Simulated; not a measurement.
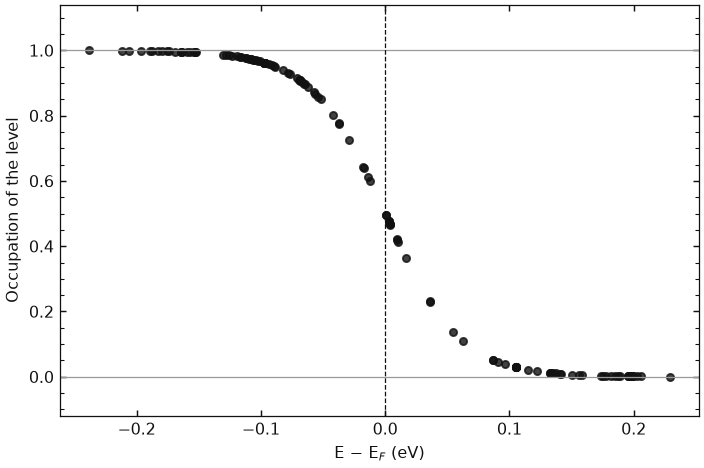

Occupations of the one-electron levels of the k mesh against their energy, from a run on Ag₂PtN₂, space group I4/mmm (No. 139), 5 atoms in the cell, Bi2SeO2-139 type type, with the program.

Name the smearing function and its width.

Answer. Fermi-Dirac smearing with a width of 0.03 eV. The occupations stay between 0 and 1 and have long exponential tails; the slope at the Fermi level is 1/(4 × width).

Time and hardware: the r2SCAN+rVV10 single point behind this needed 18 s on 2 threads of Intel Xeon 6975P-C (Granite Rapids). Shared host; development build.
